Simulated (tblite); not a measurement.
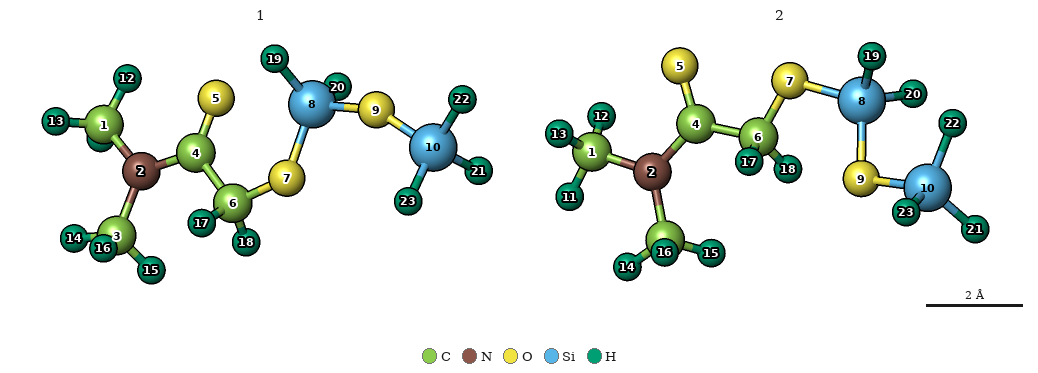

Two geometries of C4H13NO3Si2, drawn at one scale. One is the start of a relaxation, the other its converged end. A ball-and-stick model, seen at a tilt.

Theory: GFN2-xTB geometry optimisation, gas phase in tblite. 

Which geometry has the lower energy?

Answer. Structure 1 is the relaxed one. Over 279 geometry steps the energy falls by 2.075 eV. The largest move after the best rigid fit is that of O7, 2.17 Å. By element the largest moves are O 2.17 Å, H 1.78 Å, C 1.44 Å, Si 0.99 Å, N 0.18 Å. Near-neighbour distances that change, for instance: O5–Si8 4.271 → 2.404 Å, Si8–Si10 2.766 → 3.155 Å, O9–Si10 1.722 → 1.604 Å, Si8–O9 1.723 → 1.631 Å. Bond angles that change, for instance: Si8–O9–Si10 106.9° → 154.4°, C6–O7–Si8 107.4° → 127.3°, O7–Si8–O9 111.2° → 99.9°. Among other motions, groups turn about C6–O7 by about 175°, Si8–O9 by about 175°, O7–Si8 by about 160°.

Cost: the GFN2-xTB geometry optimisation behind this (23 atoms in its input) took 5.3 s of wall time on one thread of Arm Neoverse N1, with a peak memory of 0.18 GiB. The host was shared, so the time is rough.
